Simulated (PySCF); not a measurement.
C$_{6}$H$_{14}$N$_{2}$Si$_{2}$

```xyz
24

C     1.2348    2.4805   -0.9647
Si    0.8918    0.6920   -0.4864
Si    2.5791   -0.2786    0.8237
N     2.2677   -1.9972    0.8112
C    -0.7620    0.5581    0.4326
C    -2.0110    0.6471   -0.4795
C    -2.0879   -0.8984   -0.4511
C    -3.3930   -1.5278   -0.3647
N    -4.4398   -2.0162   -0.2771
C    -1.1817   -0.8860    0.8045
H     1.3446    3.1110   -0.0687
H     0.4064    2.8857   -1.5672
H     2.1590    2.5639   -1.5557
H     0.7853   -0.1418   -1.7365
H     3.9411    0.1456    0.3388
H     2.4862    0.1721    2.2491
H     2.7651   -2.5908    1.4675
H     2.2030   -2.4589   -0.0905
H    -0.7434    1.2715    1.2726
H    -1.9162    1.1144   -1.4719
H    -2.8710    1.0975    0.0382
H    -1.5506   -1.3272   -1.3118
H    -1.7824   -0.9148    1.7252
H    -0.3995   -1.6577    0.8666
```

Geometry: PBE0-D3(BJ)/def2-SVP.

All numbers below come from wB97X-D/def2-SVPD, SCF density, gas phase in PySCF.

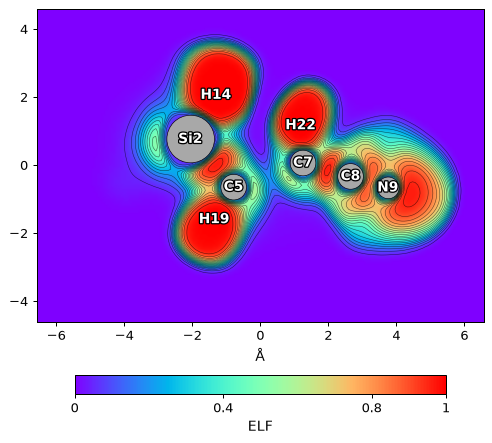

Figure 1. ELF on the plane of atoms C8, C7 and H22. Grey discs cover the atomic cores.

**Read the bonding off the picture.**

- The section cuts through Si, C, N and H sites.
- C–N (1.16 Å): the ELF peaks at about 0.85 between the atoms: a short, multiple covalent bond.
- C–C (1.45 Å): the ELF peaks at about 0.95 between the atoms; a covalent bond.
- C–Si (1.90 Å): the ELF peaks at about 0.95 between the atoms: localised, covalent bonding.
- The ELF also peaks beside N9, away from the bonds: lone-pair regions.

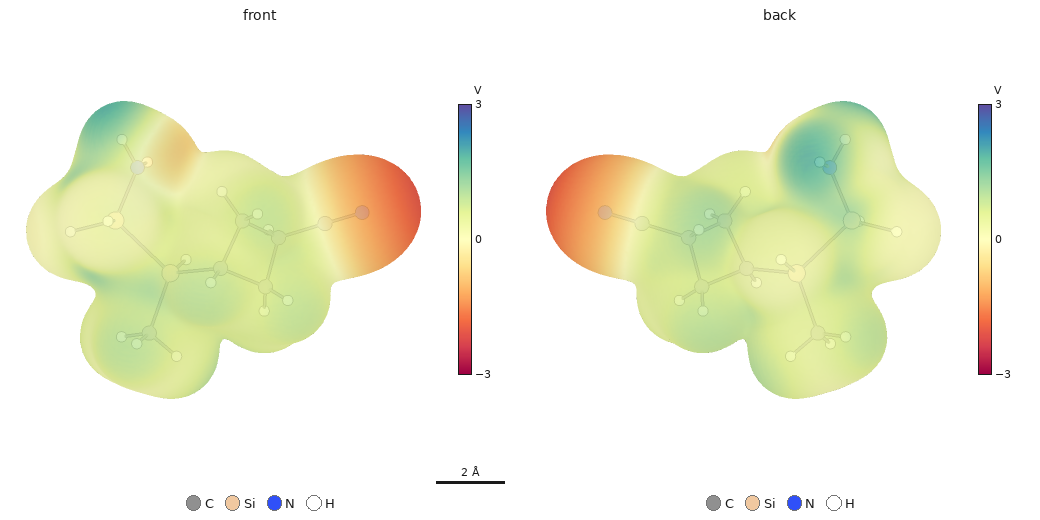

Figure 2. The molecular electrostatic potential painted on the density surface at 0.002 e/bohr³, seen from the front and from behind; red is negative and blue positive.

**Which sites attract a positive test charge, and which a negative one?**

A positive charge is drawn to the negative regions and a negative charge to the positive ones. The most negative region (about −2.0 V, or −46 kcal/mol for a unit charge) lies over N9, the most positive (about +1.8 V, or +42 kcal/mol for a unit charge) over H17 and H18. N9 is a likely acceptor of a hydrogen bond.

Run time: a run of the TDDFT wB97X-D/def2-SVPD calculation behind this (24 atoms in its input) took 10 min (wall time) on one thread of Arm Neoverse V2, with a peak memory of 1.8 GiB. The host was shared with other jobs, which can slow a run.
